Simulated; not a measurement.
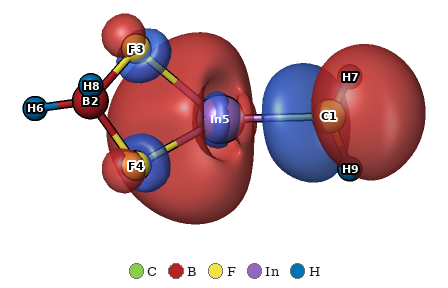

Figure. CH4BF2In. The LUMO at ±0.08 Å⁻³ᐟ² (red and blue are the two phases), seen at a tilt.

Geometry: r2SCAN-D4/def2-SVP; core potentials replace the inner electrons of In.

These are results of isolated molecule in a Gaussian basis; Kohn-Sham density functional theory, functional PBE0, not measurements.

```xyz
9

C    -0.4801    0.7603    2.2609
B     0.0921   -0.7206   -2.1412
F    -0.8905   -1.1817   -1.0821
F     0.4300    0.6194   -1.5163
In   -0.8647    0.5554    0.2411
H    -0.5035   -0.5341   -3.1788
H    -1.3843    0.4242    2.8077
H     1.0717   -1.4304   -2.1064
H    -0.3454    1.8417    2.4661
```

> Describe this orbital and give its energy.

Its weight (Hirshfeld) is mainly on In5 (about 45 %) and C1 (about 35 %). Its energy is −3.18 eV.

Time and hardware: the run behind this (9 atoms in its input) needed 23 s on 2 threads of Intel Xeon at 2.5 GHz (Skylake/Cascade Lake). The host was shared with other jobs. The program was a development build.
